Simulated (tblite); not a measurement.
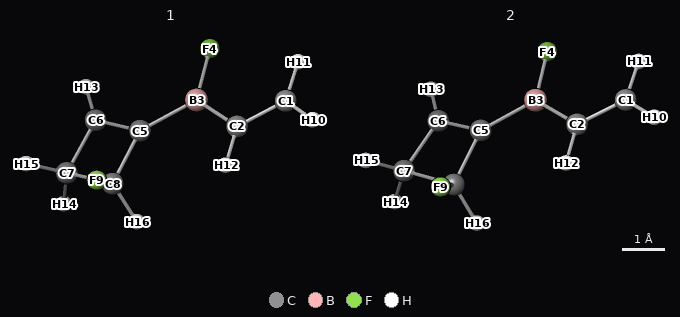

Two geometries of C6H7BF2, drawn at one scale. One is the start of a relaxation, the other its converged end. The picture is a ball-and-stick view, seen from a free direction.

All numbers below come from GFN2-xTB geometry optimisation, gas phase in tblite. 

Which geometry has the lower energy?

Structure 2 is the relaxed one. The energy falls by 0.632 eV in 44 geometry steps. The atom that moves furthest after the best rigid fit is H14 (0.22 Å). By element the largest moves are H 0.22 Å, F 0.18 Å, C 0.09 Å, B 0.03 Å. Among the contacts that change: C7–C8 1.433 → 1.547 Å, B3–F4 1.436 → 1.331 Å, C5–C6 1.394 → 1.348 Å, C5–C8 1.491 → 1.520 Å. Among the angles between lasting bonds that change: F9–C8–H16 113.7° → 106.7°, C6–C7–H14 111.9° → 117.0°, C5–C8–F9 111.3° → 116.2°. The run took 0.45 s on 1 thread of Arm Neoverse N1, on a shared host.
